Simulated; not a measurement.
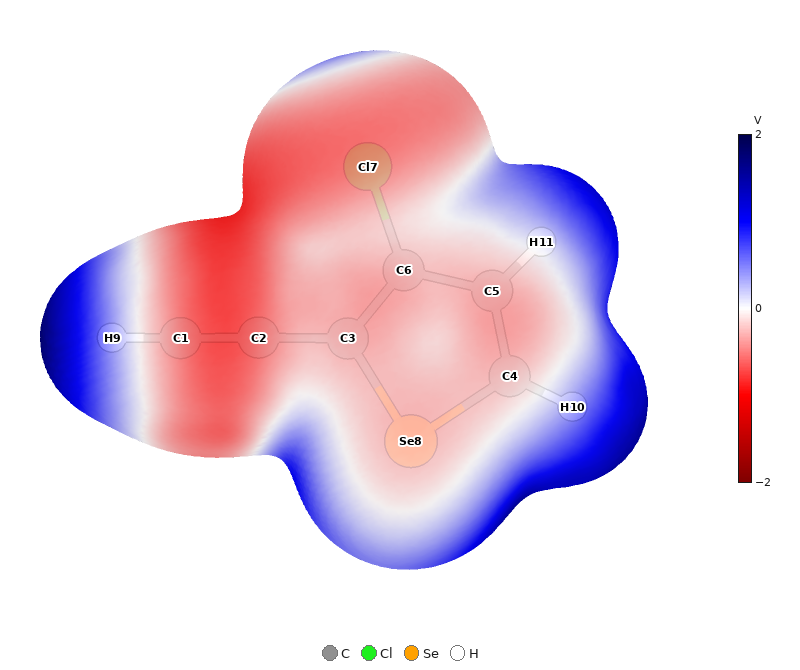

C6H3ClSe (SMILES C#Cc1[se]ccc1Cl). The electrostatic potential painted on the density surface at 0.002 e/bohr³, seen across its widest extent; red is negative and blue positive.

Geometry: PBE-D3(BJ)/def2-SVP.

The calculation used isolated molecule in a Gaussian basis; Kohn-Sham density functional theory, functional PBE0.

```xyz
11

C    -2.0552   -3.8875   -2.9516
C    -1.8529   -3.1004   -2.0309
C    -1.6432   -2.2052   -0.9676
C    -1.7721   -0.7175    1.1738
C    -0.6062   -0.5756    0.4550
C    -0.5374   -1.3911   -0.7174
Cl    0.8413   -1.3678   -1.7652
Se   -2.9393   -1.9507    0.3969
H    -2.2205   -4.5768   -3.7673
H    -2.0462   -0.1982    2.1006
H     0.2102    0.1004    0.7428
```

Describe the electrostatic potential map.

The most negative region (about −0.9 V, or −21 kcal/mol for a unit charge) lies over C1, C2 and Cl7, the most positive (about +1.7 V, or +39 kcal/mol for a unit charge) over H9. Cl7 shows a σ-hole: about +0.5 V, or +12 kcal/mol for a unit charge at the tip opposite its bond, against about −0.6 V, or −14 kcal/mol for a unit charge on its flanks.

Run time: the run behind this (11 atoms in its input) needed 25 s of wall time on 2 threads of Intel Xeon at 2.5 GHz (Skylake/Cascade Lake). Command: `dft run input.yaml --threads 2 --pin off --max-ram 5220MiB --events-out events.jsonl --progress --plain --runs-dir runs`. The host was shared with other jobs. The program was a development build.
